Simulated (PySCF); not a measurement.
**Single-point calculation, with input and output: C₅H₇N**

C₅H₇N, SMILES Cc1ccc[nH]1, computed with CCSD(T)/3-21G, RHF (PySCF 2.14.0).

The geometry comes from this level: PBE0-D4/def2-TZVP.

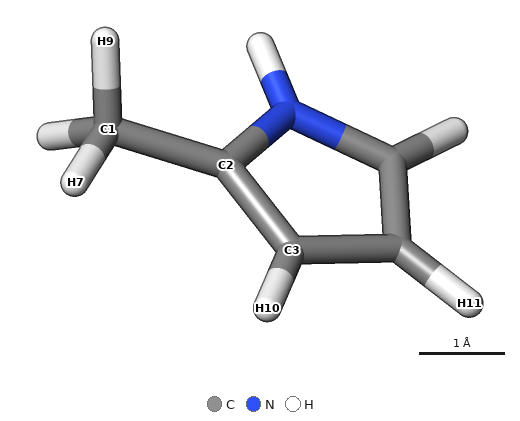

*The structure as given in the input (stick view, seen at a tilt; atoms are numbered from 1 in the order of the input).*

Bond lengths as drawn: C–C 1.37 to 1.48 Å, C–H 1.08 to 1.09 Å, C–N 1.37 Å and H–N 1.00 Å.

## Input (run.py)
```python
# Cc1ccc[nH]1
from pyscf import gto, cc

mol = gto.Mole()
mol.atom = [
    ('C', (-0.349910, -0.743020, 1.739150)),
    ('C', (-0.027810, -0.213960, 0.390360)),
    ('C', (0.946110, -0.570620, -0.509790)),
    ('C', (0.809510, 0.259290, -1.651460)),
    ('C', (-0.244690, 1.100250, -1.416530)),
    ('N', (-0.741230, 0.802960, -0.178710)),
    ('H', (0.342250, -1.545050, 1.995040)),
    ('H', (-1.364040, -1.152820, 1.788600)),
    ('H', (-0.265600, 0.026450, 2.513510)),
    ('H', (1.678550, -1.348750, -0.358060)),
    ('H', (1.415820, 0.241350, -2.543370)),
    ('H', (-0.678780, 1.878880, -2.022560)),
    ('H', (-1.520190, 1.265030, 0.253820)),
]
mol.basis = '3-21g'
mol.spin = 0
mol.max_memory = 1860
mol.charge = 0
mol.verbose = 3
mol.build()

mf = mol.RHF()
mf.conv_tol = 1e-10
mf.kernel()
if not mf.converged:
    mf = mf.newton().run(mf.mo_coeff, mf.mo_occ)

mycc = cc.CCSD(mf, frozen=6)
mycc.kernel()
e_t = mycc.ccsd_t()
e_tot = mycc.e_tot + e_t
print(f'total energy: {e_tot:.8f} hartree')
dip = mf.dip_moment()
pop, q = mf.mulliken_pop()
```

Command:
```bash
OMP_NUM_THREADS=1 python run.py
```

## Log
```
converged SCF energy = -246.470535170069
E(CCSD) = -247.0588494229709  E_corr = -0.5883142529019421
CCSD(T) correction = -0.0202490765346833
total energy: -247.07909850 hartree
Dipole moment(X, Y, Z, Debye): -1.57277,  0.75638,  1.15980
 ** Mulliken pop  **
pop of  0 C 1s            1.98847
pop of  0 C 2s            0.35466
pop of  0 C 3s            1.14975
pop of  0 C 2px           0.55019
pop of  0 C 2py           0.54915
pop of  0 C 2pz           0.54033
pop of  0 C 3px           0.56924
pop of  0 C 3py           0.54863
pop of  0 C 3pz           0.36720
pop of  1 C 1s            1.98744
pop of  1 C 2s            0.39933
pop of  1 C 3s            0.68240
pop of  1 C 2px           0.53099
pop of  1 C 2py           0.48777
pop of  1 C 2pz           0.58055
pop of  1 C 3px           0.35917
pop of  1 C 3py           0.30792
pop of  1 C 3pz           0.30324
pop of  2 C 1s            1.98819
pop of  2 C 2s            0.38739
pop of  2 C 3s            0.89674
pop of  2 C 2px           0.53556
pop of  2 C 2py           0.52627
pop of  2 C 2pz           0.56046
pop of  2 C 3px           0.52517
pop of  2 C 3py           0.58644
pop of  2 C 3pz           0.31386
pop of  3 C 1s            1.98810
pop of  3 C 2s            0.38896
pop of  3 C 3s            0.89291
pop of  3 C 2px           0.53542
pop of  3 C 2py           0.52329
pop of  3 C 2pz           0.56170
pop of  3 C 3px           0.48810
pop of  3 C 3py           0.43227
pop of  3 C 3pz           0.51053
pop of  4 C 1s            1.98709
pop of  4 C 2s            0.39811
pop of  4 C 3s            0.73804
pop of  4 C 2px           0.54603
pop of  4 C 2py           0.54575
pop of  4 C 2pz           0.49901
pop of  4 C 3px           0.43137
pop of  4 C 3py           0.51285
pop of  4 C 3pz           0.24290
pop of  5 N 1s            1.98855
pop of  5 N 2s            0.35798
pop of  5 N 3s            1.37525
pop of  5 N 2px           0.62801
pop of  5 N 2py           0.63522
pop of  5 N 2pz           0.61160
pop of  5 N 3px           0.80940
pop of  5 N 3py           0.79198
pop of  5 N 3pz           0.71240
pop of  6 H 1s            0.46590
pop of  6 H 2s            0.30673
pop of  7 H 1s            0.46445
pop of  7 H 2s            0.32044
pop of  8 H 1s            0.46446
pop of  8 H 2s            0.32049
pop of  9 H 1s            0.46977
pop of  9 H 2s            0.31061
pop of  10 H 1s           0.47016
pop of  10 H 2s           0.30562
pop of  11 H 1s           0.47212
pop of  11 H 2s           0.28351
pop of  12 H 1s           0.43867
pop of  12 H 2s           0.19774
 ** Mulliken atomic charges  **
charge of    0C =     -0.61761
charge of    1C =      0.36119
charge of    2C =     -0.32009
charge of    3C =     -0.32128
charge of    4C =      0.09885
charge of    5N =     -0.91040
charge of    6H =      0.22737
charge of    7H =      0.21511
charge of    8H =      0.21505
charge of    9H =      0.21962
charge of   10H =      0.22422
charge of   11H =      0.24437
charge of   12H =      0.36359
```

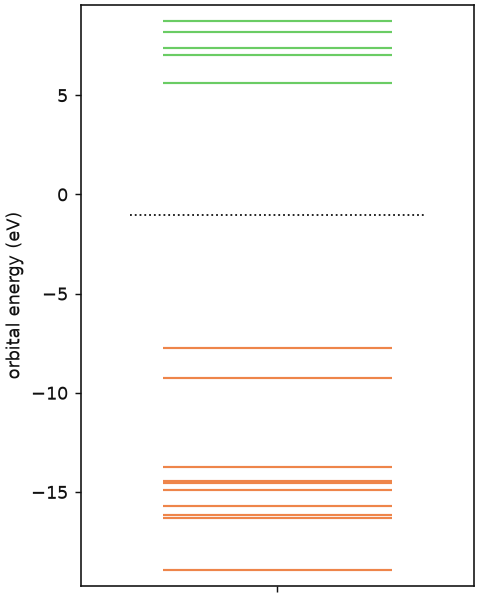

*Orbital energies near the frontier (SCF reference); the dotted line parts filled from empty levels, and levels within 0.02 eV of each other stand side by side.*

Highest filled −7.72 eV, lowest empty 5.61 eV, 13.33 eV apart.

## Key numbers

```json
{"quantity": "outcome", "value": "converged"}
{"quantity": "total energy", "value": "−247.079098 hartree"}
{"quantity": "SCF energy", "value": "−246.470535 hartree"}
{"quantity": "correlation energy", "value": "−0.608563 hartree"}
{"quantity": "(T) correction", "value": "−0.020249 hartree"}
{"quantity": "basis functions", "value": "68"}
{"quantity": "T1 diagnostic", "value": "0.010"}
{"quantity": "HOMO of the SCF reference", "value": "−7.72 eV"}
{"quantity": "LUMO of the SCF reference", "value": "5.61 eV"}
{"quantity": "hardware", "value": "1 thread of Intel Xeon @ 2.50GHz (Skylake/Cascade Lake), 189 GiB of memory available, shared host"}
{"quantity": "wall time", "value": "21 s"}
{"quantity": "peak memory", "value": "0.28 GiB"}
```
